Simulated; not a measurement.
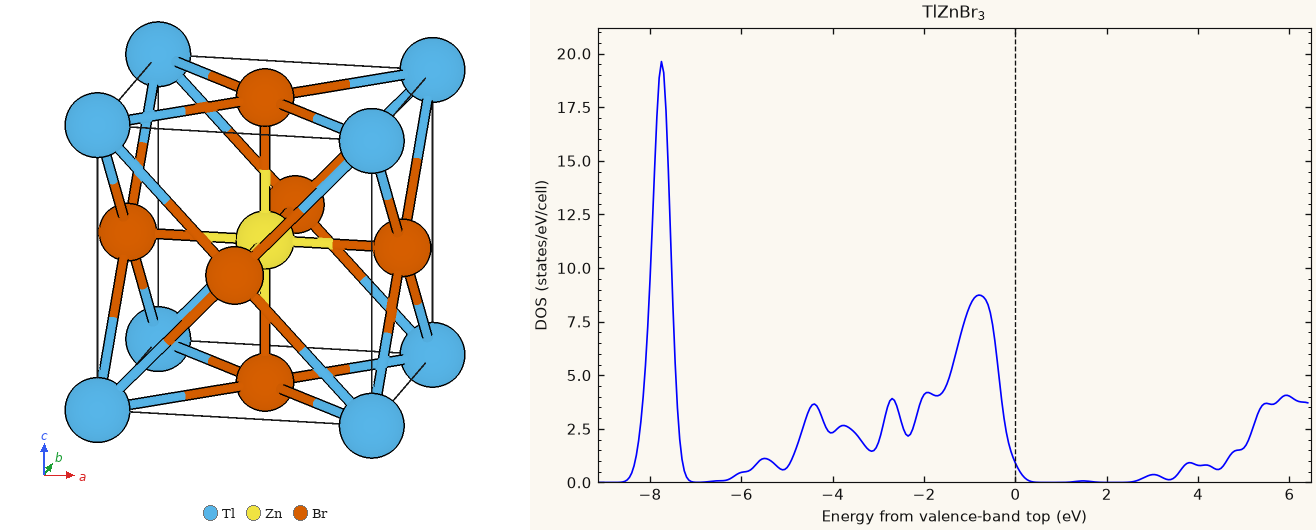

Density of states, beside the structure. Energies are counted from the top of the valence band. The curve is built from the levels of the k mesh with Gaussians 0.4 eV wide, which also blur the band edges.

System: TlZnBr3, space group P4/mmm, 5 atoms in the cell, cubic perovskite type, epitaxial (xy) strain −2.5%.

```yaml
crystal:
  lattice:
    - [5.07042, 0.00000, 0.00000]
    - [0.00000, 5.07042, 0.00000]
    - [0.00000, 0.00000, 5.32189]
  atoms:
    - { symbol: Tl, position: [0.00000, 0.00000, 0.00000] }
    - { symbol: Zn, position: [0.50000, 0.50000, 0.50000] }
    - { symbol: Br, position: [0.50000, 0.50000, 0.00000] }
    - { symbol: Br, position: [0.50000, 0.00000, 0.50000] }
    - { symbol: Br, position: [0.00000, 0.50000, 0.50000] }
```

DFT, HSE06, plane waves, PAW, no spin polarisation, 4×4×4 k mesh.

### Is there a gap at the Fermi level, and how wide?

There is a gap; over the k points computed it is 1.48 eV (indirect; the smallest direct gap is 2.21 eV).

### Where is the tallest peak of the filled states in the window?

Within the window shown, the tallest peak of the filled states lies 7.7 eV under the valence-band top, at about 20 states per eV and cell.

Spin-orbit coupling is left out, which matters for Tl.

The HSE06 single point behind this (5 atoms in its input) took 95 s of wall time on 2 threads of Arm Neoverse V2. Launch command: `dft run input.yaml --threads 2 --pin off --max-ram 2211MiB --backend cpu --events-out ev --progress --plain --runs-dir out`. The host was shared, so the time is rough. The program was a development build.
